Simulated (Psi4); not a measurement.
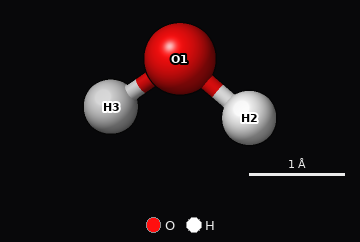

Figure 1. The structure as given in the input (ball-and-stick view, seen at a tilt; atoms are numbered from 1 in the order of the input). Bond lengths as drawn: H–O 0.96 Å.

**Run report: H₂O, single-point calculation (part 1 of 2)**

- system: H₂O, multiplicity 3
- method: CCSD(T)/aug-cc-pVTZ, UHF (Psi4 1.11)

The geometry is that of the parent species in another charge or spin state. The geometry comes from this level: PBE0-D4/def2-TZVP.

### Input (job.dat)
```
memory 1.6 GB

molecule {
  0 3
  O
  H 1 R2
  H 1 R3 2 A3

  R2 = 0.959561
  R3 = 0.959519
  A3 = 105.05009
  symmetry c1
  no_reorient
  no_com
}

set {
  basis aug-cc-pVTZ
  reference uhf
  puream true
  e_convergence 1e-09
  d_convergence 1e-08
  scf_type pk
  num_frozen_docc 1
  maxiter 100
}

e = energy("ccsd(t)")
```

Machine: 1 thread of Intel Xeon @ 2.50GHz (Skylake/Cascade Lake), 160 GiB of memory available, shared host.

Launched with:
```bash
psi4 job.dat job.out -n 1
```

### The program's output
```
Psi4 1.11 release

   => Loading Basis Set <=

    Name: AUG-CC-PVTZ
    Role: ORBITAL
    Keyword: BASIS

         ---------------------------------------------------------
                                   SCF
                              UHF Reference
                        1 Threads,   1525 MiB Core
         ---------------------------------------------------------

  ==> Geometry <==

    Molecular point group: c1
    Full point group: Cs

    Geometry (in Angstrom), charge = 0, multiplicity = 3:

       Center              X                  Y                   Z               Mass
    ------------   -----------------  -----------------  -----------------  -----------------
         O            0.051850536804     0.039752668911     0.000000000000    15.994914619570
         H            0.051850536804    -0.919808331089     0.000000000000     1.007825032230
         H           -0.874756182767     0.288904627774     0.000000000000     1.007825032230

  Running in c1 symmetry.

  Rotational constants: A =     27.63130  B =     14.42217  C =      9.47611 [cm^-1]
  Rotational constants: A = 828365.62999  B = 432365.84697  C = 284086.67012 [MHz]
  Nuclear repulsion =    9.171301060888933

  Charge       = 0
  Multiplicity = 3
  Electrons    = 10
  Nalpha       = 6
  Nbeta        = 4

  ==> Algorithm <==

  SCF Algorithm Type is PK.
  DIIS enabled.
  MOM disabled.
  Fractional occupation disabled.
  Guess Type is SAD.
  Energy threshold   = 1.00e-09
  Density threshold  = 1.00e-08
  Integral threshold = 1.00e-12

  ==> Primary Basis <==

  Basis Set: AUG-CC-PVTZ
    Blend: AUG-CC-PVTZ
    Number of shells: 32
    Number of basis functions: 92
    Number of Cartesian functions: 105
    Spherical Harmonics?: true
    Max angular momentum: 3

  ==> Integral Setup <==

  Using in-core PK algorithm.
   Calculation information:
      Number of atoms:                   3
      Number of AO shells:              32
      Number of primitives:             52
      Number of atomic orbitals:       105
      Number of basis functions:        92

      Integral cutoff                 1.00e-12
      Number of threads:                 1

  Performing in-core PK
  Using 18305562 doubles for integral storage.
  We computed 139656 shell quartets total.
  Whereas there are 139656 unique shell quartets.

  ==> DiskJK: Disk-Based J/K Matrices <==

    J tasked:                  Yes
    K tasked:                  Yes
    wK tasked:                  No
    Memory [MiB]:             1144
    Schwarz Cutoff:          1E-12

  Minimum eigenvalue in the overlap matrix is 3.8559286909E-04.
  Reciprocal condition number of the overlap matrix is 5.6418452848E-05.
    Using symmetric orthogonalization.

  ==> Pre-Iterations <==

  SCF Guess: Superposition of Atomic Densities via on-the-fly atomic UHF (no occupation information).

   -------------------------
    Irrep   Nso     Nmo
   -------------------------
     A         92      92
   -------------------------
    Total      92      92
   -------------------------

  ==> Iterations <==

                        Total Energy        Delta E     RMS |[F,P]|

   @UHF iter SAD:   -75.47486573785790   -7.54749e+01   0.00000e+00
   @UHF iter   1:   -75.81289818371434   -3.38032e-01   2.35444e-03 ADIIS/DIIS
   @UHF iter   2:   -75.83902080991595   -2.61226e-02   6.43739e-04 ADIIS/DIIS
   @UHF iter   3:   -75.84117802401418   -2.15721e-03   2.19565e-04 ADIIS/DIIS
   @UHF iter   4:   -75.84145650400677   -2.78480e-04   7.68592e-05 DIIS
   @UHF iter   5:   -75.84152012453846   -6.36205e-05   3.09623e-05 DIIS
   @UHF iter   6:   -75.84153532274775   -1.51982e-05   1.21650e-05 DIIS
   @UHF iter   7:   -75.84153792069698   -2.59795e-06   2.81350e-06 DIIS
   @UHF iter   8:   -75.84153801874221   -9.80452e-08   5.13588e-07 DIIS
   @UHF iter   9:   -75.84153802265295   -3.91074e-09   1.71870e-07 DIIS
   @UHF iter  10:   -75.84153802335906   -7.06109e-10   4.40101e-08 DIIS
   @UHF iter  11:   -75.84153802341909   -6.00267e-11   8.08661e-09 DIIS
  Energy and wave function converged.

  ==> Post-Iterations <==

   @Spin Contamination Metric:   6.370381617E-03
   @S^2 Expected:                2.000000000E+00
   @S^2 Observed:                2.006370382E+00
   @S   Expected:                1.000000000E+00
   @S   Observed:                1.000000000E+00

    Orbital Energies [Eh]
    ---------------------

    Alpha Occupied:

       1A    -20.846602     2A     -1.647698     3A     -0.940674
       4A     -0.862842     5A     -0.835756     6A     -0.187815

    Alpha Virtual:

       7A      0.024690     8A      0.073686     9A      0.094401
      10A      0.115231    11A      0.133824    12A      0.178296
      13A      0.205985    14A      0.226656    15A      0.247712
      16A      0.249254    17A      0.347608    18A      0.362825
      19A      0.398438    20A      0.524764    21A      0.574597
      22A      0.619647    23A      0.629273    24A      0.635116
      25A      0.752681    26A      0.759141    27A      0.779768
      28A      0.816698    29A      0.835662    30A      0.865482
      31A      0.883372    32A      0.887144    33A      0.956386
      34A      0.974202    35A      0.978615    36A      1.064970
      37A      1.120017    38A      1.123332    39A      1.170941
      40A      1.404632    41A      1.450699    42A      1.469989
      43A      1.650906    44A      1.733996    45A      1.865500
      46A      1.960724    47A      2.064349    48A      2.131739
      49A      2.174601    50A      2.230948    51A      2.260462
      52A      2.294754    53A      2.315679    54A      2.509519
      55A      2.517836    56A      2.617396    57A      2.700447
      58A      2.710124    59A      3.515787    60A      3.608793
      61A      3.845011    62A      3.887904    63A      4.047009
      64A      4.124622    65A      4.167656    66A      4.256861
      67A      4.269275    68A      4.276686    69A      4.380010
      70A      4.553724    71A      4.687541    72A      4.986758
      73A      5.010989    74A      5.116525    75A      5.135397
      76A      5.305072    77A      5.513202    78A      5.963359
      79A      6.267643    80A      6.460769    81A      6.645972
      82A      6.866635    83A      6.964237    84A      7.048005
      85A      7.057940    86A      7.079260    87A      7.113824
      88A      7.328393    89A      7.686673    90A      7.719051
      91A      8.596059    92A     15.538799

    Beta Occupied:

       1A    -20.796506     2A     -1.467706     3A     -0.900432
       4A     -0.774871

    Beta Virtual:

       5A     -0.064596     6A      0.024030     7A      0.049142
       8A      0.117186     9A      0.143816    10A      0.144270
      11A      0.162511    12A      0.206581    13A      0.233256
      14A      0.249393    15A      0.279423    16A      0.294070
      17A      0.361319    18A      0.403219    19A      0.420935
      20A      0.532060    21A      0.601670    22A      0.638594
      23A      0.658296    24A      0.661162    25A      0.768237
      26A      0.801827    27A      0.812901    28A      0.852206
      29A      0.872816    30A      0.884545    31A      0.901546
      32A      0.902516    33A      0.985450    34A      0.990461
      35A      1.025230    36A      1.076888    37A      1.133278
      38A      1.136704    39A      1.180703    40A      1.428582
      41A      1.457927    42A      1.502461    43A      1.689857
      44A      1.741868    45A      1.881880    46A      2.004385
      47A      2.120006    48A      2.173751    49A      2.195370
      50A      2.277819    51A      2.278873    52A      2.307199
      53A      2.339901    54A      2.537731    55A      2.558293
      56A      2.635375    57A      2.704358    58A      2.752363
      59A      3.526129    60A      3.623106    61A      3.894137
      62A      3.954855    63A      4.054286    64A      4.129088
      65A      4.174921    66A      4.262637    67A      4.280226
      68A      4.281927    69A      4.382851    70A      4.570098
      71A      4.699692    72A      5.005331    73A      5.021929
      74A      5.122903    75A      5.187370    76A      5.360858
      77A      5.519813    78A      5.993294    79A      6.316207
      80A      6.508672    81A      6.694689    82A      6.927524
      83A      7.056410    84A      7.110265    85A      7.124563
      86A      7.132635    87A      7.160604    88A      7.355951
      89A      7.713853    90A      7.732149    91A      8.618062
      92A     15.581832

    Final Occupation by Irrep:
              A
    DOCC [     4 ]
    SOCC [     2 ]
    NA   [     6 ]
    NB   [     4 ]

  @UHF Final Energy:   -75.84153802341909

   => Energetics <=

    Nuclear Repulsion Energy =              9.1713010608889327
    One-Electron Energy =                -120.7647775183109360
    Two-Electron Energy =                  35.7519384340028950
    Total Energy =                        -75.8415380234191048

  UHF NO Occupations:
  HONO-2 :    4  A 1.9976154
  HONO-1 :    5  A 1.0000000
  HONO-0 :    6  A 1.0000000
  LUNO+0 :    7  A 0.0023846
  LUNO+1 :    8  A 0.0005167
  LUNO+2 :    9  A 0.0002859
  LUNO+3 :   10  A 0.0000010

Computation Completed

Properties will be evaluated at   0.000000,   0.000000,   0.000000 [a0]

Properties computed using the SCF density matrix

 Multipole Moments:

 ------------------------------------------------------------------------------------
     Multipole            Electronic (a.u.)      Nuclear  (a.u.)        Total (a.u.)
 ------------------------------------------------------------------------------------

 L = 1.  Multiply by 2.5417464519 to convert [e a0] to [Debye]
 Dipole X            :          1.2715733           -0.7711998            0.5003735
 Dipole Y            :          0.9751836           -0.5912620            0.3839217
 Dipole Z            :         -0.0000000            0.0000000           -0.0000000
 Magnitude           :                                                    0.6306897

 ------------------------------------------------------------------------------------

	total time  =          2 seconds =       0.03 minutes
 MINTS: Wrapper to libmints.

   Calculation information:
      Number of threads:                 1
      Number of atoms:                   3
      Number of AO shells:              32
      Number of SO shells:              32
      Number of primitives:             52
      Number of atomic orbitals:       105
      Number of basis functions:        92

      Number of irreps:                  1
      Integral cutoff                 1.00e-12
      Number of functions per irrep: [  92 ]

 OEINTS: Overlap, kinetic, potential, dipole, and quadrupole integrals
         stored in file 35.

      Computing two-electron integrals...done
      Computed 3816699 non-zero two-electron integrals.
        Stored in file 33.

	Wfn Parameters:
	--------------------
	Wavefunction         = CCSD_T
	Number of irreps     = 1
	Number of MOs        = 92
	Number of active MOs = 91
	AO-Basis             = NONE
	Semicanonical        = false
	Reference            = UHF
	Print Level          = 1
```

Run time: the Psi4 run behind this (3 atoms in its input) needed 45 s of wall time on one thread of Intel Xeon Platinum 8259CL (Skylake/Cascade Lake). The machine was shared with other jobs.
